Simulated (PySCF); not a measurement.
EPR calculation of Al2As2H7O

Al2As2H7O, multiplicity 2, computed with UKS B3LYP, IGLO-III on Al O, def2-TZVP-core on As, pcH-1 on H, non-relativistic, mean-field spin-orbit, GIAO (PySCF 2.14.0).

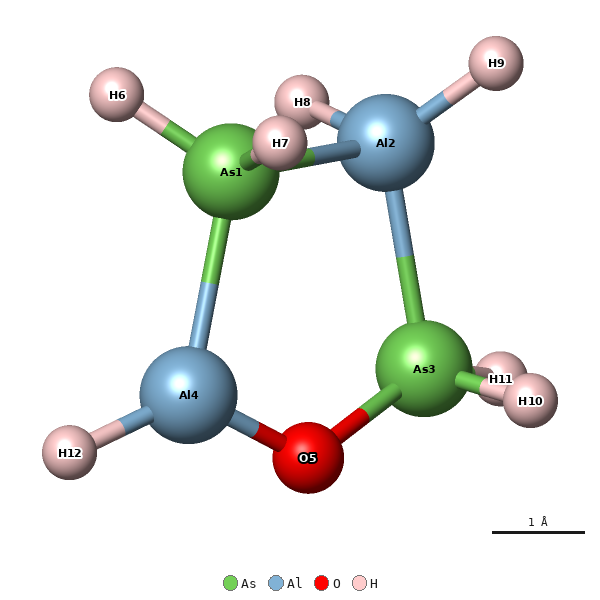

The structure as given in the input (ball-and-stick view, seen at a tilt; atoms are numbered from 1 in the order of the input). Sticks mark near contacts.

### Input
```
{"job": {"kind": "epr"}, "charge": 0, "multiplicity": 2}
As     0.232351     1.622669    -0.445303
Al     1.657147    -0.501501    -0.389170
As    -0.228431    -1.860584     0.545760
Al    -2.087198     0.822813    -0.069676
O     -1.906003    -0.678884     0.647376
H      0.351000     2.572229    -1.608660
H      0.505848     2.593846     0.676327
H      1.824340    -0.862837    -1.933451
H      2.873208    -0.230654     0.602794
H     -0.135384    -1.832108     2.050149
H      0.316847    -3.324481     0.424802
H     -3.365346     1.651806    -0.483831
```

The first line tells a small driver script what to run in PySCF; the rest is the geometry in Å.

Command:
```bash
OMP_NUM_THREADS=1 python <driver script> task.json out
```

### Output
```
UKS, coarse grid
  cycle   1  E = -5035.95973684  |g| = 2.06e+00
  cycle   2  E = -5031.82434467  |g| = 2.68e+00
  cycle   3  E = -5034.59985874  |g| = 1.85e+00
  cycle   4  E = -5036.12964584  |g| = 5.36e-01
  cycle   5  E = -5036.19673332  |g| = 3.85e-01
  cycle   6  E = -5036.26009607  |g| = 8.51e-02
  cycle   7  E = -5036.26288555  |g| = 3.88e-02
  cycle   8  E = -5036.26347833  |g| = 1.13e-02
  cycle   9  E = -5036.26353638  |g| = 3.63e-03
  cycle  10  E = -5036.26354400  |g| = 9.32e-04
UKS, final grid
  cycle   1  E = -5036.26368096  |g| = 5.48e-04
  cycle   2  E = -5036.26368106  |g| = 5.69e-04
  cycle   3  E = -5036.26368116  |g| = 1.41e-04
  cycle   4  E = -5036.26368117  |g| = 1.44e-04
  cycle   5  E = -5036.26368119  |g| = 5.68e-05
  cycle   6  E = -5036.26368119  |g| = 1.12e-05
E = -5036.26368119 Eh   <S^2> = 0.7538 (exact 0.7500)
g shifts (ppm)      1          2          3
  rmc          -232       -232       -232
  gc             42         49         43
  oz_so       -1939      14867      23531
  total       -2129      14684      23342
hyperfine (MHz)  atom isotope    a_iso     a_fc   dipolar eigenvalues
    0  75As     -11.38     -11.47     -1.57      0.22      1.35
    1  27Al       8.64       8.82     -5.47     -4.59     10.06
    2  75As    1660.52    1676.13   -155.86   -113.42    269.29
    3  27Al      60.32      60.36     -6.11     -5.23     11.35
    4   17O    -201.39    -201.24    -60.69     29.18     31.51
    5    1H      -2.56      -2.56     -0.61     -0.40      1.02
    6    1H      -0.75      -0.75     -0.82     -0.44      1.26
    7    1H      -1.77      -1.76     -1.50     -1.11      2.61
    8    1H      37.59      37.61     -1.54     -0.54      2.08
    9    1H     -35.09     -35.31     -7.64     -0.58      8.23
   10    1H     232.54     232.23     -6.93      2.08      4.86
   11    1H      27.90      27.90     -1.31     -0.92      2.23
```

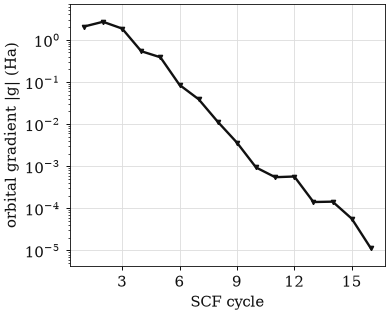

Convergence of the self-consistent field: orbital gradient |g| against the SCF cycle. All cycles printed in the log are drawn one after another.

### Key numbers

```json
{"quantity": "outcome", "value": "converged"}
{"quantity": "total energy", "value": "−5036.263681 hartree"}
{"quantity": "⟨S²⟩", "value": "0.754"}
{"quantity": "isotropic g", "value": "2.0143"}
{"quantity": "hardware", "value": "1 CPU thread, shared host"}
{"quantity": "wall time", "value": "8.8 min"}
{"quantity": "peak memory", "value": "1.5 GiB"}
```

Hardware: one thread of Arm Neoverse V1. The machine was shared with other jobs.
